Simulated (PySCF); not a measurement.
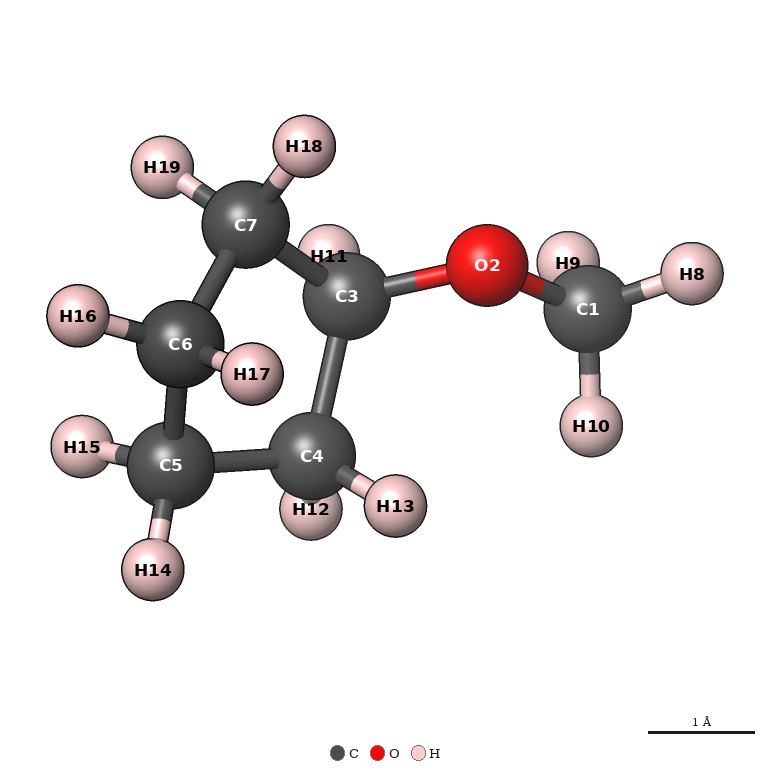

Atoms carry their numbers in the input. The geometry was computed by an optimisation with PBE0-D3(BJ)/def2-SVP. No frequency run is at hand to confirm it as a minimum.

How are the neighbours of atom 3 arranged?

C3 has 4 neighbours (O2 at 1.41, C4 at 1.55, C7 at 1.54, H11 at 1.11 Å); the arrangement is tetrahedral.

How are the neighbours of atom 4 arranged?

C4 has 4 neighbours (C3 at 1.55, C5 at 1.53, H12 at 1.10, H13 at 1.10 Å); the arrangement is tetrahedral.

Describe the coordination of atom 6.

C6 has 4 neighbours (C5 at 1.53, C7 at 1.53, H16 at 1.10, H17 at 1.10 Å); the arrangement is tetrahedral.

How are the neighbours of atom 5 arranged?

C5 has 4 neighbours (C4 at 1.53, C6 at 1.53, H14 at 1.10, H15 at 1.10 Å); the arrangement is tetrahedral.

What is the dihedral angle O2–C3–C7–C6?

109° in size, that is anticlinal.

Timing: the PBE0-D3(BJ)/def2-SVP geometry optimisation behind this (19 atoms in its input) took 36 s on one thread (processor not recorded).
